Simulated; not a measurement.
System: EuAg₂Sn₂, space group P1, 5 atoms in the cell, a cell with substituted atoms.

```
Eu Sn Ag
1.0
    -0.06784    4.45106   -0.02071
     4.70488   -0.06784    0.03298
     2.27711    2.21762   -5.99419
Eu Sn Ag
1 2 2
Direct
  0.00655 0.02523 0.99755
  0.39702 0.37258 0.22801
  0.61664 0.62218 0.75719
  0.76338 0.25613 0.49978
  0.25108 0.74755 0.51213
```

Level of theory: DFT with PBE, PAW plane waves, Ueff = 5 eV on Eu f, spin-polarised, 4×4×3 k mesh, 420 eV cutoff, Fermi-Dirac smearing of 0.1 eV.

What does the calculation give for the electronic structure?

It is a metal. The density of states at the Fermi level isn't well fixed here: it changes fast, and within 0.3 eV it runs from 1.5 to 3.7 per eV and cell. By projected weight, the states within 0.3 eV of the Fermi level are Eu 4f (40 %), Sn 5p (30 %) and Eu 5d (20 %). The two spin channels differ: the cell has a net moment of 3.2 μB, with spin down in the majority.

This magnetic state lies 818 meV an atom above the lowest one found. The structure was built from a prototype or by substitution, so it need not be a known phase. The atoms aren't at rest in this cell (largest force 0.8 eV/Å), so the relaxed material can differ. Spin-orbit coupling is left out, which matters for Eu.

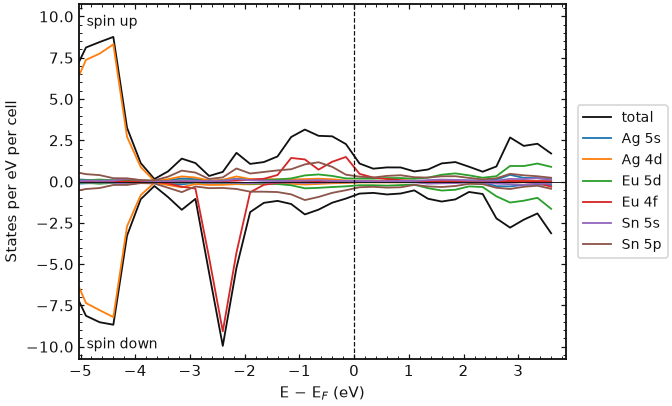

Density of states. Energies are counted from the Fermi level. The partial curves are projected on Löwdin-orthogonalised atomic shells. Spin-down states are drawn negative.

Time and hardware: the run behind this (5 atoms in its input) needed 5.4 min on one thread (processor not recorded). The program was a development build.
